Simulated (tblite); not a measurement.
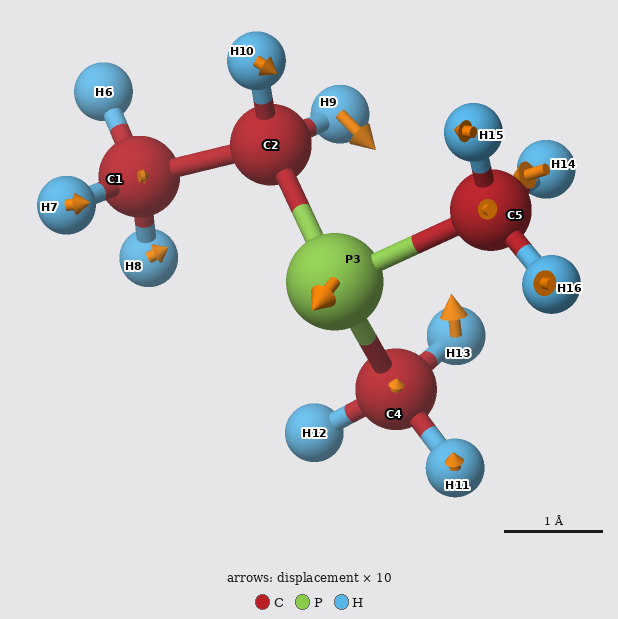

This is a relaxation of C₄H₁₁P. The starting structure is drawn; orange arrows show the displacements, magnified 10 times. The two geometries are superimposed by the best rigid fit.

The picture is a ball-and-stick view, seen at a tilt.

The calculation used GFN2-xTB geometry optimisation, gas phase (tblite). 

**Describe the change and its energy.**

The energy falls by 4.13 kJ/mol in 21 geometry steps. The largest move after the best rigid fit is that of H9, 0.054 Å. Largest moves by element: H 0.054 Å, P 0.049 Å, C 0.023 Å. Some distances before and after: C2–P3 1.840 → 1.867 Å, C2–H10 1.107 → 1.094 Å, C2–H9 1.083 → 1.095 Å, C1–H8 1.100 → 1.088 Å. Among the angles between lasting bonds that change: C2–P3–C5 99.7° → 97.3°.

Timing: the GFN2-xTB geometry optimisation behind this (16 atoms in its input) took 0.08 s of wall time on one thread of Intel Xeon 6975P-C, with a peak memory of 0.18 GiB. The host was shared, so the time is rough.
